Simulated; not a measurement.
BrH5O2Si2 (SMILES O[SiH](Br)O[SiH3])

```xyz
10

O    -0.3076    0.0065    2.4574
Si   -0.8656    0.3338    0.9687
Br   -0.4111    2.4494    0.4390
O    -0.1968   -0.6045   -0.1640
Si    0.6991   -0.6383   -1.5433
H     0.5914    0.2492    2.6851
H    -2.3197    0.1388    1.0087
H     2.0671   -0.1311   -1.2695
H     0.0585    0.1947   -2.5902
H     0.7679   -2.0497   -1.9889
```

Geometry: PBE0-D4/def2-TZVP.

Theory: RKS PBE0-D4/def2-TZVPP.

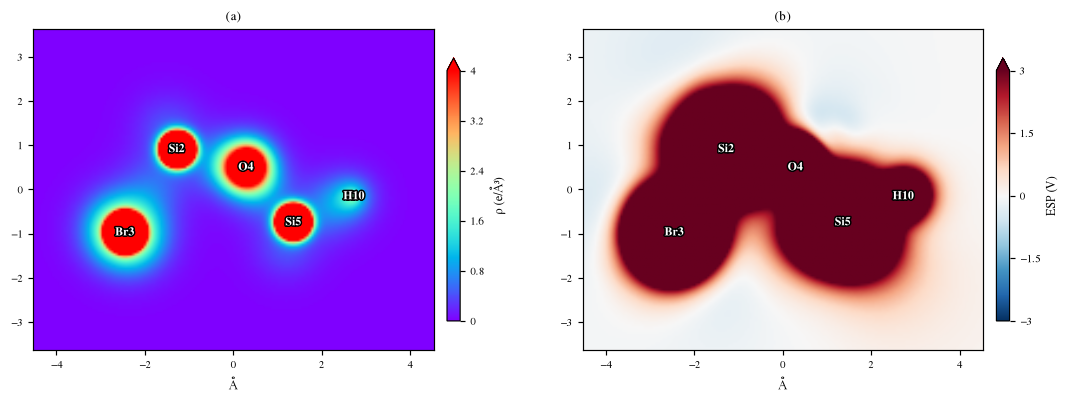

Figure 1. (a) electron density; (b) molecular electrostatic potential on the plane of atoms Br3, Si2 and O4.

Read the bonding off the picture.

The plane passes through Si, Br, O and H nuclei.
Si–O (1.62 Å): ρ is about 1.2 e/Å³ halfway.
Si–Br (2.23 Å): the density is about 0.78 e/Å³ at the midpoint.
Si–H (1.48 Å): the density is about 0.83 e/Å³ at the midpoint.
In this plane, outside the dense part of the molecule, the potential is most negative (−0.5 V) near O4.

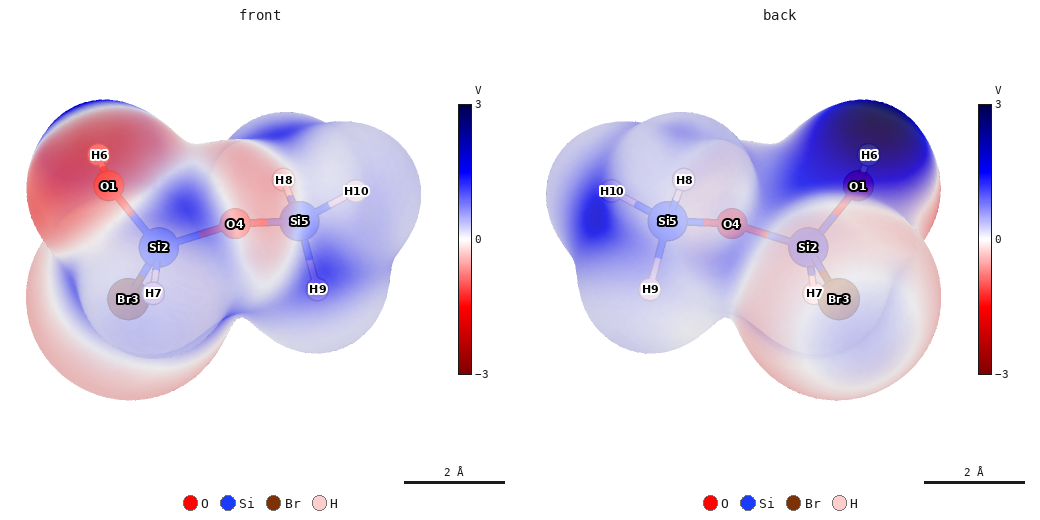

Figure 2. The molecular electrostatic potential painted on the density surface at 0.002 e/bohr³, seen from the front and from behind; red is negative and blue positive.

Where is the surface potential most negative and most positive?

The most negative region (about −1.0 V) lies over O1, the most positive (about +2.9 V) over H6. Br3 shows a σ-hole: about +0.3 V at the tip opposite its bond, against about −0.2 V on its flanks. O1 is a likely acceptor of a hydrogen bond.

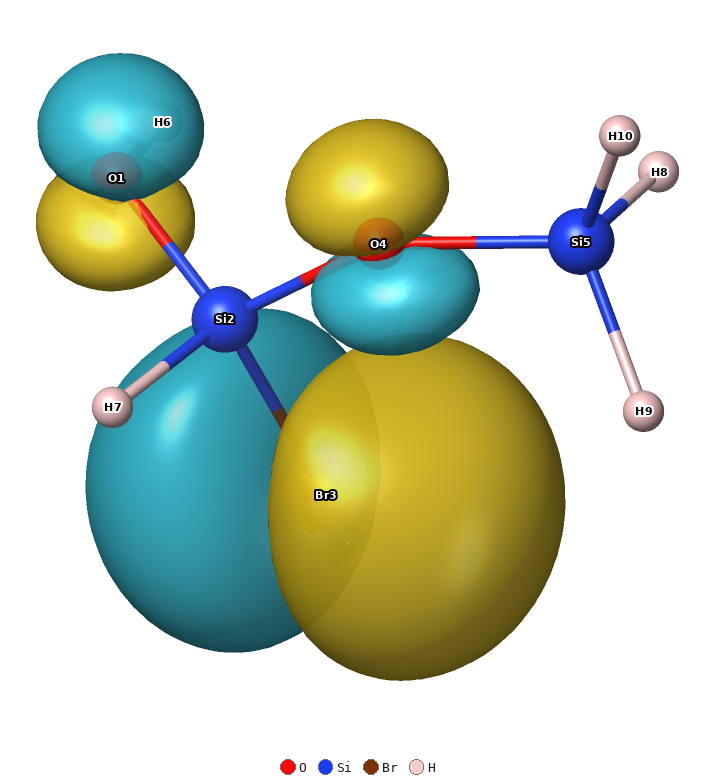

Figure 3. The HOMO at ±0.08 Å⁻³ᐟ² (yellow and cyan are the two phases), seen at a tilt.

Describe this orbital and give its energy.

By Hirshfeld shares it lies mainly on Br3 (about 80 %) and O1 (about 5 %); largely a lone pair of Br3. Its energy is −8.60 eV.

Cost: a run of the PBE0-D4/def2-TZVPP single point behind this (10 atoms in its input) took 3.6 s of wall time on 4 threads of AMD EPYC 7B13. The command was `dft run in.yaml --threads 4 --pin off --events-out ev --progress --plain --max-ram 10444MiB`. The host was shared, so the time is rough. The program was a development build.
